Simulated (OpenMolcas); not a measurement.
# CH3F3SV (V(SMe)F3): a chain of runs

Wanted: a series of 11 runs (ROHF/ANO-RCC-MB, CASSCF(5,8)/ANO-RCC-VDZP, CASPT2[IPEA 0](5,8)/ANO-RCC-VDZP, PC-NEVPT2(5,8)/ANO-RCC-VDZP, MC-PDFT[tLSDA](5,8)/ANO-RCC-VDZP, SC-NEVPT2(5,8)/ANO-RCC-VDZP, CASPT2(5,8)/ANO-RCC-VDZP) of CH3F3SV. 

Program for the calculation: OpenMolcas 26.06.

1 further run of the same task is left out (it didn't finish).

## (1) Starting point

CH3F3SV has 9 atoms, charge 0, and is taken as a doublet. SMILES: `C[S][V]([F])([F])[F]`. Geometry: a GFN2-xTB relaxation, a rough one for these elements and not checked as a minimum.

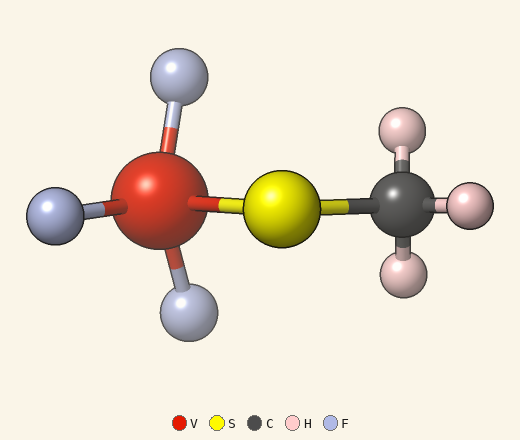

The structure, seen from a chosen angle (vanadium red, sulfur yellow, carbon dark grey, hydrogen pink, fluorine light blue).

## (2) The energy at ROHF/ANO-RCC-MB (DKH2) (run 1)

Input file step1.input:

```
&GATEWAY
  Coord
  9
  angstrom
  V       -0.286810       0.711580      -1.383930
  S       -0.432960       0.817000       0.819130
  C        0.336760      -0.772320       1.259050
  H       -0.267090      -1.580210       0.844580
  H        0.353600      -0.837150       2.344030
  H        1.353690      -0.794050       0.866650
  F        1.335260       0.877070      -1.518770
  F       -1.151780       2.181300      -1.618380
  F       -1.240660      -0.603220      -1.612340
  Basis = ANO-RCC-MB
  Group = NoSym

&SEWARD

&SCF
  UHF
  Spin = 2
  PrOrbitals = 1 2

&RASSCF
  FileOrb = $Project.UnaOrb
  Spin = 2
  Nactel = 1 0 0
  Inactive = 37
  Ras2 = 1
  OutOrbitals = Canonical
  OrbListing = Few
```

Command:

```console
$ export MOLCAS_MEM=1860
$ pymolcas step1.input > step1.log
```

What it wrote, shortened:

```text
--- Start Module: gateway ---
[...]
--- Stop Module: gateway /rc=_RC_ALL_IS_WELL_ ---
[...]
      Basis functions           50
[...]
--- Start Module: scf ---
[...]
       Convergence after 133 Iterations
[...]
::    Total SCF energy                              -1684.9390921707
[...]
      Total spin, S                                     0.8922860500
[...]
--- Stop Module: scf /rc=_RC_ALL_IS_WELL_ ---
[...]
--- Start Module: rasscf ---
[...]
      Number of active orbitals                  1
[...]
      Spin quantum number                      0.5
[...]
      Active orbitals                            1
[...]
      Number of CSFs                             1
[...]
      Number of root(s) required                 1
[...]
      Convergence after 26 iterations
[...]
      printout of CI-coefficients larger than  0.05 for root  1
      energy=   -1684.909102
      conf/sym  1     Coeff  Weight
             1  u   1.00000 1.00000
      Natural orbitals and occupation numbers for root  1
      sym 1:   1.000000
      ************************************************************************************************************************
      *                                                    Final results                                                     *
[...]
::    RASSCF root number  1 Total energy:  -1684.90910188
[...]
      Total electronic charge=   75.000000
      Total            charge=   -0.000000
[...]
      Dipole Moment (debye):
      Origin of the operator (angstrom)=   -0.2778    0.6229   -0.7445
                   X=  1.4542E+00               Y= -2.5021E+00               Z= -1.1248E+00           Total=  3.1049E+00
      Quadrupole Moment (debye*angstrom):
[...]
--- Stop Module: rasscf /rc=_RC_ALL_IS_WELL_ ---
[...]
```

Run time: 20 s. Hardware: 1 thread of Intel Xeon at 2.80GHz (Skylake/Cascade Lake), shared host; peak memory 0.42 GiB.

## (3) The vertical excitations at CASSCF(5,8)/ANO-RCC-VDZP (DKH2, RICD fitting, 10 states averaged) (run 2)

Input file step2.inp:

```
&GATEWAY
Coord
9
angstrom
V       -0.286810       0.711580      -1.383930
S       -0.432960       0.817000       0.819130
C        0.336760      -0.772320       1.259050
H       -0.267090      -1.580210       0.844580
H        0.353600      -0.837150       2.344030
H        1.353690      -0.794050       0.866650
F        1.335260       0.877070      -1.518770
F       -1.151780       2.181300      -1.618380
F       -1.240660      -0.603220      -1.612340
Basis
ANO-RCC-MB
Group
NoSym
&SEWARD
&RASSCF
FileOrb
$CurrDir/step1.RasOrb
Alter
1
1 25 37
Spin
2
Nactel
5 0 0
Inactive
35
Ras2
8
CIRoot
10 10 1
OrbListing
Nothing
>>> COPY $Project.RunFile RUNFIL1
>>> COPY $Project.RasOrb INPORB
&GATEWAY
Coord
9
angstrom
V       -0.286810       0.711580      -1.383930
S       -0.432960       0.817000       0.819130
C        0.336760      -0.772320       1.259050
H       -0.267090      -1.580210       0.844580
H        0.353600      -0.837150       2.344030
H        1.353690      -0.794050       0.866650
F        1.335260       0.877070      -1.518770
F       -1.151780       2.181300      -1.618380
F       -1.240660      -0.603220      -1.612340
Basis
ANO-RCC-VDZP
Group
NoSym
RICD
&SEWARD
>>> COPY $Project.RunFile RUNFIL2
&EXPBAS
&RASSCF
FileOrb
$Project.ExpOrb
Spin
2
Nactel
5 0 0
Inactive
35
Ras2
8
CIRoot
10 10 1
OrbListing
Few
```

Command:

```console
$ export MOLCAS_MEM=1860
$ pymolcas step2.inp > step2.log
```

What it wrote:

```text
--- Start Module: gateway ---

                                              &GATEWAY

                       available to each process: 1.9 GB of memory, 1 thread

++    Symmetry information:
      ---------------------

                    Character Table for C1

                             E
                    a        1  x, y, xy, Rz, z, xz, Ry, yz, Rx, I
--

++    Basis set information:
      ----------------------

      Basis set label: V.ANO-RCC...4S3P1D.

      Electronic valence basis set:
      ------------------
      Associated Effective Charge  23.000000 au
      Associated Actual Charge     23.000000 au
      Nuclear Model: Point charge

      Shell  nPrim  nBasis  Cartesian Spherical Contaminant
         s      21       4        X
         p      15       3        X
         d      10       1                 X

      Basis set label: S.ANO-RCC...3S2P.

      Electronic valence basis set:
      ------------------
      Associated Effective Charge  16.000000 au
      Associated Actual Charge     16.000000 au
      Nuclear Model: Point charge

      Shell  nPrim  nBasis  Cartesian Spherical Contaminant
         s      17       3        X
         p      12       2        X

      Basis set label: C.ANO-RCC...2S1P.

      Electronic valence basis set:
      ------------------
      Associated Effective Charge   6.000000 au
      Associated Actual Charge      6.000000 au
      Nuclear Model: Point charge

      Shell  nPrim  nBasis  Cartesian Spherical Contaminant
         s      14       2        X
         p       9       1        X

      Basis set label: H.ANO-RCC...1S.

      Electronic valence basis set:
      ------------------
      Associated Effective Charge   1.000000 au
      Associated Actual Charge      1.000000 au
      Nuclear Model: Point charge

      Shell  nPrim  nBasis  Cartesian Spherical Contaminant
         s       8       1        X

      Basis set label: F.ANO-RCC...2S1P.

      Electronic valence basis set:
      ------------------
      Associated Effective Charge   9.000000 au
      Associated Actual Charge      9.000000 au
      Nuclear Model: Point charge

      Shell  nPrim  nBasis  Cartesian Spherical Contaminant
         s      14       2        X
         p       9       1        X
--

++    Molecular structure info:
      -------------------------

                    ************************************************
                    **** Cartesian Coordinates / bohr, angstrom ****
                    ************************************************

     Center  Label                x              y              z                     x              y              z
        1      V1              -0.541992       1.344691      -2.615249             -0.286810       0.711580      -1.383930
        2      S2              -0.818176       1.543906       1.547931             -0.432960       0.817000       0.819130
        3      C3               0.636384      -1.459473       2.379260              0.336760      -0.772320       1.259050
[... 5 lines of this table left out ...]
        9      F9              -2.344508      -1.139921      -3.046881             -1.240660      -0.603220      -1.612340

                    ***************************************
                    *    InterNuclear Distances / bohr    *
                    ***************************************

               1 V1            2 S2            3 C3            4 H4            5 H5            6 H6
    1 V1       0.000000
    2 S2       4.177084        0.000000
    3 C3       5.847822        3.439061        0.000000
    4 H4       6.040904        4.541156        2.060674        0.000000
[... 4 lines of this table left out ...]
    9 F9       3.099785        5.535785        6.199261        5.324470        8.072748        6.790525

               7 F7            8 F8            9 F9
    7 F7       0.000000
    8 F8       5.310200        0.000000
    9 F9       5.617091        5.264672        0.000000

                    *******************************************
                    *    InterNuclear Distances / angstrom    *
                    *******************************************

               1 V1            2 S2            3 C3            4 H4            5 H5            6 H6
    1 V1       0.000000
    2 S2       2.210418        0.000000
    3 C3       3.094534        1.819873        0.000000
    4 H4       3.196709        2.403076        1.090462        0.000000
[... 4 lines of this table left out ...]
    9 F9       1.640335        2.929411        3.280507        2.817588        4.271914        3.593391

               7 F7            8 F8            9 F9
    7 F7       0.000000
    8 F8       2.810037        0.000000
    9 F9       2.972436        2.785945        0.000000

                    **************************************
                    *    Valence Bond Angles / degree    *
                    **************************************
                          Atom centers                 Phi
                      4 H4       3 C3       5 H5       110.11
                      4 H4       3 C3       6 H6       111.40
                      5 H5       3 C3       6 H6       110.10
--

            Nuclear Potential Energy            526.11034782 au

--- Stop Module: gateway /rc=_RC_ALL_IS_WELL_ ---

--- Start Module: seward ---

                                              &SEWARD

                       available to each process: 1.9 GB of memory, 1 thread

[... 133 lines left out ...]
      Convergence after 92 iterations
[... 12 lines left out ...]
      conf/sym  11111111     Coeff  Weight
[... 15 lines left out ...]
      printout of CI-coefficients larger than  0.05 for root  3
[... 9 lines left out ...]
      energy=   -1684.890166
[... 9 lines left out ...]
      conf/sym  11111111     Coeff  Weight
[... 15 lines left out ...]
      printout of CI-coefficients larger than  0.05 for root  7
[... 9 lines left out ...]
      energy=   -1684.852724
[... 9 lines left out ...]
      conf/sym  11111111     Coeff  Weight
[... 15 lines left out ...]
      Natural orbitals and occupation numbers for root  1
[... 11 lines left out ...]
      Natural orbitals and occupation numbers for root  5
[... 11 lines left out ...]
      Natural orbitals and occupation numbers for root  9
[... 13 lines left out ...]
      RASSCF energy for state 10                  -1684.84086853
[... 14 lines left out ...]
::    RASSCF root number  3 Total energy:  -1684.89487503
[... 3 lines left out ...]
::    RASSCF root number  7 Total energy:  -1684.85520429
[... 3 lines left out ...]
      Von Neumann Entropy (Root   1) =  1.43485
[... 223 lines left out ...]
      Von Neumann Entropy (Root   3) =  1.99657
[... 223 lines left out ...]
      Von Neumann Entropy (Root   5) =  2.04879
[... 223 lines left out ...]
      Von Neumann Entropy (Root   7) =  2.30192
[... 223 lines left out ...]
      Von Neumann Entropy (Root   9) =  2.55561
[... 224 lines left out ...]
      Natural orbitals for root   1 are written to the RASORB.1 file
[... 3 lines left out ...]
      Natural orbitals for root   5 are written to the RASORB.5 file
[... 3 lines left out ...]
      Natural orbitals for root   9 are written to the RASORB.9 file
[... 3 lines left out ...]
      Spin density orbitals for root   3 are written to the SPDORB.3 file
[... 3 lines left out ...]
      Spin density orbitals for root   7 are written to the SPDORB.7 file
[... 240 lines left out ...]
      Nuclear repulsion energy =  526.11034782
[... 86 lines left out ...]
      Note: transformation to natural orbitals
[... 11 lines left out ...]
      printout of CI-coefficients larger than  0.05 for root  2
[... 9 lines left out ...]
      energy=   -1685.188802
[... 9 lines left out ...]
      conf/sym  11111111     Coeff  Weight
[... 15 lines left out ...]
      printout of CI-coefficients larger than  0.05 for root  6
[... 9 lines left out ...]
      energy=   -1685.158563
[... 9 lines left out ...]
      conf/sym  11111111     Coeff  Weight
[... 15 lines left out ...]
      printout of CI-coefficients larger than  0.05 for root 10
[... 11 lines left out ...]
      Natural orbitals and occupation numbers for root  2
[... 11 lines left out ...]
      Natural orbitals and occupation numbers for root  6
[... 11 lines left out ...]
      Natural orbitals and occupation numbers for root 10
[... 20 lines left out ...]
      Final state energy(ies):
[... 5 lines left out ...]
::    RASSCF root number  4 Total energy:  -1685.18525513
[... 3 lines left out ...]
::    RASSCF root number  8 Total energy:  -1685.14611511
[... 62 lines left out ...]
      Dipole Moment (debye):
[... 235 lines left out ...]
      Dipole Moment (debye):
[... 233 lines left out ...]
      Dipole Moment (debye):
[... 235 lines left out ...]
      Dipole Moment (debye):
[... 235 lines left out ...]
      Dipole Moment (debye):
[... 83 lines left out ...]
--

      Von Neumann Entropy (Root  10) =  2.13815

      Mulliken population analysis for root number: 10
      -----------------------------------------------

++    Molecular charges:
      ------------------

      Mulliken charges per centre and basis function type
      ---------------------------------------------------

                V1      S2      C3      H4      H5      H6      F7      F8      F9
      1s       2.0000  2.0000  1.9987  0.9179  0.9570  0.9220  2.0000  2.0000  2.0000
      2s       2.0000  1.9998  0.8697  0.0128  0.0126  0.0116  1.9634  1.9668  1.9630
      2px      2.0000  2.0000  1.0169  0.0184  0.0102  0.0312  1.8715  1.9136  1.8960
[... 33 lines of this table left out ...]
      N-E      1.7938  0.0690  0.1865  0.0152 -0.0236  0.0124 -0.6695 -0.7083 -0.6755

      Total electronic charge=   75.000000

      Total            charge=   -0.000000
--

      Expectation values of various properties for root number: 10
      -----------------------------------------------------------

++    Molecular properties:
      ---------------------

      Charge (e):
                      =   -0.0000
      Dipole Moment (debye):
      Origin of the operator (angstrom)=   -0.2778    0.6229   -0.7445
                   X=  1.5675E+00               Y= -3.0125E+00               Z=  4.3628E+00           Total=  5.5287E+00
      Quadrupole Moment (debye*angstrom):
      Origin of the operator (angstrom)=   -0.2778    0.6229   -0.7445
                  XX= -5.7463E+01              XY= -1.2439E+00              XZ=  6.1438E-01              YY= -5.5590E+01
                  YZ= -2.6180E+00              ZZ= -4.5329E+01
      In traceless form (debye*angstrom)
                  XX= -7.0038E+00              XY= -1.8658E+00              XZ=  9.2157E-01              YY= -4.1935E+00
                  YZ= -3.9269E+00              ZZ=  1.1197E+01
--

      Mulliken spin population analysis for root number: 10
      ---------------------------------------------------

++    Molecular charges:
      ------------------

      Mulliken spin population per centre and basis function type
      ---------------------------------------------------

                V1      S2      C3      H4      H5      H6      F7      F8      F9
      1s       0.0000 -0.0000 -0.0000  0.0098 -0.0001  0.0090 -0.0000 -0.0000 -0.0000
      2s       0.0000  0.0000 -0.0000 -0.0024  0.0001 -0.0024 -0.0000 -0.0004  0.0001
      2px      0.0000  0.0000  0.0011  0.0001  0.0000 -0.0002 -0.0004  0.0005 -0.0003
[... 31 lines of this table left out ...]
      Total    0.0927  0.8809  0.0090  0.0072  0.0000  0.0065  0.0034 -0.0036  0.0039

      Total electronic spin=    1.000000
--

      LoProp population analysis for root number: 10
      -----------------------------------------------

++    LoProp analysis:
      ----------------

++    Static properties:
      ------------------

      LoProp Charges per center

                   V1       S2       C3       H4       H5       H6       F7       F8       F9
      Nuclear     23.0000  16.0000   6.0000   1.0000   1.0000   1.0000   9.0000   9.0000   9.0000
      Electronic -21.2396 -15.8832  -6.3345  -0.8548  -0.8704  -0.8586  -9.6298  -9.6875  -9.6416

      Total        1.7604   0.1168  -0.3345   0.1452   0.1296   0.1414  -0.6298  -0.6875  -0.6416
--

      Natural Bond Order analysis for root number: 10

++    Natural Bond Order analysis
      ---------------------------
      Based on LoProp computed density
      -------------------------------------------------------------------------------------
      Atom A       Atom B       Bond Order
      -------------------------------------------------------------------------------------
      NBO located      0.924 non-bonded electrons on atom V1
      NBO located      0.964 non-bonded electrons on atom V1
      NBO located      0.975 non-bonded electrons on atom V1
      NBO located      0.986 non-bonded electrons on atom V1
      NBO located      0.997 non-bonded electrons on atom V1
      NBO located      1.000 non-bonded electrons on atom V1
      NBO located      1.000 non-bonded electrons on atom V1
      NBO located      1.000 non-bonded electrons on atom V1
      NBO located      1.000 non-bonded electrons on atom V1
      NBO located      0.998 non-bonded electrons on atom S2
      NBO located      0.999 non-bonded electrons on atom S2
      NBO located      1.000 non-bonded electrons on atom S2
      NBO located      1.000 non-bonded electrons on atom S2
      NBO located      1.000 non-bonded electrons on atom S2
      NBO located      0.997 non-bonded electrons on atom C3
      NBO located      1.000 non-bonded electrons on atom F7
      NBO located      0.979 non-bonded electrons on atom F7
      NBO located      0.989 non-bonded electrons on atom F7
      NBO located      0.900 non-bonded electrons on atom F8
      NBO located      1.000 non-bonded electrons on atom F8
      NBO located      0.984 non-bonded electrons on atom F8
      NBO located      0.992 non-bonded electrons on atom F8
      NBO located      1.000 non-bonded electrons on atom F9
      NBO located      0.987 non-bonded electrons on atom F9
      NBO located      0.981 non-bonded electrons on atom F9
      The remaining   14.281 electrons are to be considered as diffuse
--

--

      Average orbitals are written to the RASORB file
      Natural orbitals for root   1 are written to the RASORB.1 file
      Natural orbitals for root   2 are written to the RASORB.2 file
      Natural orbitals for root   3 are written to the RASORB.3 file
      Natural orbitals for root   4 are written to the RASORB.4 file
      Natural orbitals for root   5 are written to the RASORB.5 file
      Natural orbitals for root   6 are written to the RASORB.6 file
      Natural orbitals for root   7 are written to the RASORB.7 file
      Natural orbitals for root   8 are written to the RASORB.8 file
      Natural orbitals for root   9 are written to the RASORB.9 file
      Natural orbitals for root  10 are written to the RASORB.10 file
      Spin density orbitals for root   1 are written to the SPDORB.1 file
      Spin density orbitals for root   2 are written to the SPDORB.2 file
      Spin density orbitals for root   3 are written to the SPDORB.3 file
      Spin density orbitals for root   4 are written to the SPDORB.4 file
      Spin density orbitals for root   5 are written to the SPDORB.5 file
      Spin density orbitals for root   6 are written to the SPDORB.6 file
      Spin density orbitals for root   7 are written to the SPDORB.7 file
      Spin density orbitals for root   8 are written to the SPDORB.8 file
      Spin density orbitals for root   9 are written to the SPDORB.9 file
      Spin density orbitals for root  10 are written to the SPDORB.10 file

--- Stop Module: rasscf /rc=_RC_ALL_IS_WELL_ ---
           step2.rasscf.molden.2 step2.rasscf.molden.8 step2.rasscf.molden.1 step2.rasscf.molden.9 step2.LoProp.molden step2.RasOrb.1 step2.RasOrb.10 step2.RasOrb.7 step2.RasOrb.8
           step2.RasOrb.4 step2.RasOrb step2.RasOrb.6 step2.RasOrb.9 step2.RasOrb.2 step2.RasOrb.5 step2.RasOrb.3 step2.rasscf.h5 step2.SpdOrb.10 step2.SpdOrb.3 step2.SpdOrb.9
           step2.SpdOrb.7 step2.SpdOrb.6 step2.SpdOrb.5 step2.SpdOrb.1 step2.SpdOrb.2 step2.SpdOrb.4 step2.SpdOrb.8 xmldump
--- Module rasscf spent 1 minute 10 seconds ---

.##################.
.# Happy landing! #.
.##################.

    Timing: Wall=111.03 User=104.41 System=6.53
```

It took 1.9 min on 1 thread of Intel Xeon at 2.80GHz (Skylake/Cascade Lake), shared host; peak memory 0.41 GiB.

The roots found:

```
excited state  energy (eV)
            1        1.448
            2        1.630
            3        1.727
            4        1.781
            5        2.143
            6        2.453
            7        2.792
            8        2.997
            9        3.064
```

Runs 3 to 4 aren't shown in full; the table further down has their settings and results.

(Continued in part 2 of 3.)
